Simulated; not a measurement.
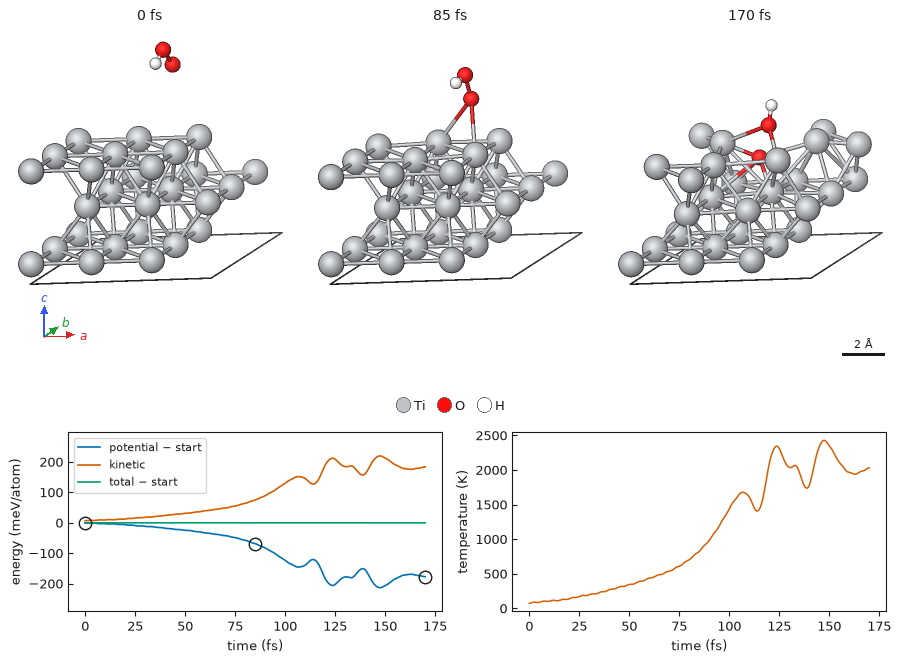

Molecular dynamics of OOH on Ti(0001) (30 atoms in the cell), 170 fs long. Frames and the history of the run. Style: ball-and-stick. Shown: the simulation cell, with the vacuum cut short, slightly off an axis. Atoms that leave the cell re-enter on the other side. Bonds to atoms that aren't drawn are left out.

All numbers below come from an electronic-structure code, DFT PBE-D3(BJ), scalar-relativistic, plane waves, PAW. Settings: plane-wave cutoff 420 eV; k-point mesh 2 × 2 × 1; Fermi-Dirac smearing 0.1 eV; 9 atoms held fixed; constant energy (NVE); time step 0.5 fs; at the start 3 atoms move with typed velocities and the others are at rest.

Input file:
```yaml
crystal:
  lattice:
    - [8.85, 0.0, 0.0]
    - [4.425, 7.664325, 0.0]
    - [0.0, 0.0, 18.6846]
  atoms:
    - { symbol: Ti, position: [0.0, 0.0, 0.05352] }
    - { symbol: Ti, position: [0.3333333, 0.0, 0.05352] }
    - { symbol: Ti, position: [0.6666667, 0.0, 0.05352] }
    - { symbol: Ti, position: [0.0, 0.3333333, 0.05352] }
    - { symbol: Ti, position: [0.3333333, 0.3333333, 0.05352] }
    - { symbol: Ti, position: [0.6666667, 0.3333333, 0.05352] }
    - { symbol: Ti, position: [0.0, 0.6666667, 0.05352] }
    - { symbol: Ti, position: [0.3333333, 0.6666667, 0.05352] }
    - { symbol: Ti, position: [0.6666667, 0.6666667, 0.05352] }
    - { symbol: Ti, position: [-0.1111111, 0.2222222, 0.1788799] }
    - { symbol: Ti, position: [0.2222222, 0.2222222, 0.1788799] }
    - { symbol: Ti, position: [0.5555556, 0.2222222, 0.1788799] }
    - { symbol: Ti, position: [-0.1111111, 0.5555556, 0.1788799] }
    - { symbol: Ti, position: [0.2222222, 0.5555556, 0.1788799] }
    - { symbol: Ti, position: [0.5555556, 0.5555556, 0.1788799] }
    - { symbol: Ti, position: [-0.1111111, 0.8888889, 0.1788799] }
    - { symbol: Ti, position: [0.2222222, 0.8888889, 0.1788799] }
    - { symbol: Ti, position: [0.5555556, 0.8888889, 0.1788799] }
    - { symbol: Ti, position: [0.0, 0.0, 0.3042399] }
    - { symbol: Ti, position: [0.3333333, 0.0, 0.3042399] }
    - { symbol: Ti, position: [0.6666667, 0.0, 0.3042399] }
    - { symbol: Ti, position: [0.0, 0.3333333, 0.3042399] }
    - { symbol: Ti, position: [0.3333333, 0.3333333, 0.3042399] }
    - { symbol: Ti, position: [0.6666667, 0.3333333, 0.3042399] }
    - { symbol: Ti, position: [0.0, 0.6666667, 0.3042399] }
    - { symbol: Ti, position: [0.3333333, 0.6666667, 0.3042399] }
    - { symbol: Ti, position: [0.6666667, 0.6666667, 0.3042399] }
    - { symbol: O, position: [0.5690894, 0.5421477, 0.5166379] }
    - { symbol: O, position: [0.5589393, 0.4345709, 0.5701579] }
    - { symbol: H, position: [0.5508193, 0.3485093, 0.5433979] }
basis:
  ecutwfc: 420.0
kpoints:
  mp_grid: { grid: [2, 2, 1] }
hamiltonian:
  xc: pbe
  dispersion: d3bj
scf:
  occupations: { method: fermi_dirac, width: 0.1 }
  lower_state_search: "off"
md:
  timestep: 0.5
  n_steps: 340
  ensemble: nve
  initial_velocities: zero
  seed: 318588
  initial_site_velocities:
    - { site: 27, velocity: [0.0, 0.0, -0.010813] }
    - { site: 28, velocity: [0.0, 0.0, -0.010813] }
    - { site: 29, velocity: [0.0, 0.0, -0.010813] }
  constraints: [{ sites: [0, 1, 2, 3, 4, 5, 6, 7, 8] }]
```

Launched with:
```bash
dft run input.yaml --threads 4 --pin off --max-ram 10240MiB --backend cpu --events-out ev --progress --plain --runs-dir out
```

Describe the run.

In the second half of the run the atoms are, in the root-mean-square, this far from where they began (common drift taken out): O 3.18 Å, H 1.81 Å, Ti 0.34 Å. Against the typical shortest distance between atoms in the first frame, about 2.9 Å, the O and H atoms wander away from their sites and keep going, while the Ti atoms only vibrate. 3 of the 21 free atoms end more than three quarters of that spacing from the start. Bond changes: one O–O bond breaks at about 120 fs. The mean temperature in the second half is 1802 K (standard deviation 422 K). It is well above the start because potential energy is released as heat. The potential energy still changes at the end, so equilibrium isn't shown. The potential energy in the second half lies on average 156 meV per atom below the first frame.

Limits of the set-up: the cell has an odd number of electrons but was run without spin polarisation.

The PBE-D3(BJ) dynamics run behind this (30 atoms in its input) took 41 min of wall time on 4 threads of Intel Xeon 6975P-C (Granite Rapids), with a peak memory of 5.3 GiB. The host was shared, and the program was a development build.
